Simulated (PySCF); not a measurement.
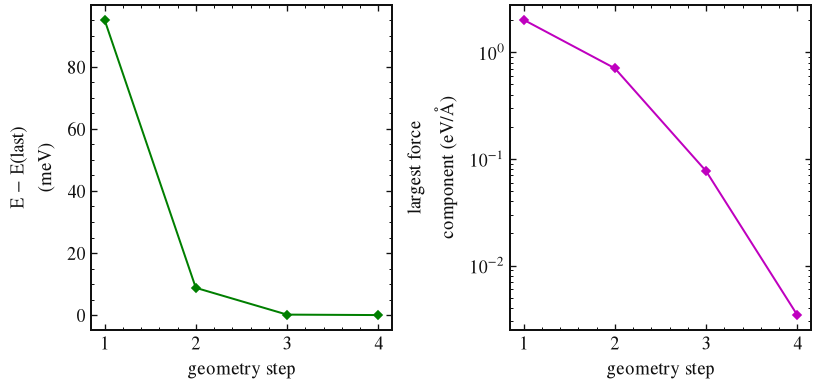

History of a geometry optimisation. The start has point group C2v, which is kept. A held symmetry can leave a saddle point.

System: SbO2- molecule (charge −1).
Method: PySCF, RKS-based PBE0, Sb def2-TZVPD with ECP28, O def2-TZVPD; non-relativistic Hamiltonian with scalar-relativistic core potentials; density fitting.

### How did it end, and what did it gain?

The optimisation met its thresholds at geometry 4, counting the start as the first. The energy fell by about 95 meV from the first step to the last. The largest force component goes from about 2 eV/Å at the start to 3 × 10⁻³ eV/Å at the end.

Timing: the PySCF run behind this (3 atoms in its input) needed 5.1 s on 4 threads (processor not recorded).
